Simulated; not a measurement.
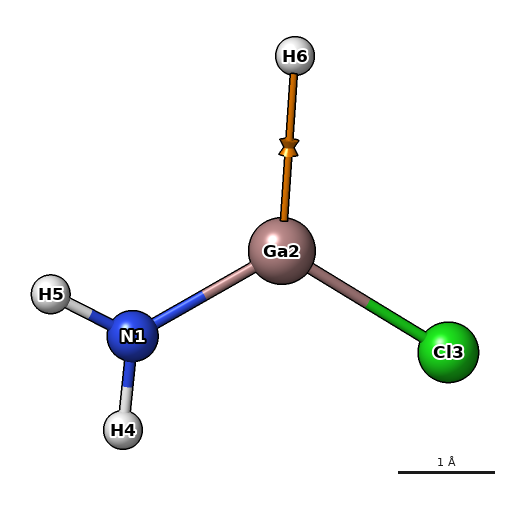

Arrows show the forces on the atoms, 0.3 Å of arrow for 1 eV/Å; forces under a tenth of the largest aren't drawn. Level of theory: PBE0-D4/def2-TZVP.

List the force components in the frame of the picture (x right, y up, z towards the viewer), in eV/Å.

```json
{"atom": "N1", "Fx": "0.00", "Fy": "0.00", "Fz": "0.00"}
{"atom": "Ga2", "Fx": "0.20", "Fy": "2.90", "Fz": "0.65"}
{"atom": "Cl3", "Fx": "0.00", "Fy": "0.00", "Fz": "0.00"}
{"atom": "H4", "Fx": "0.00", "Fy": "0.00", "Fz": "0.00"}
{"atom": "H5", "Fx": "0.00", "Fy": "0.00", "Fz": "0.00"}
{"atom": "H6", "Fx": "−0.19", "Fy": "−2.90", "Fz": "−0.65"}
```

Timing: the run behind this (6 atoms in its input) took 22 s on 2 threads (processor not recorded). The program was a development build.
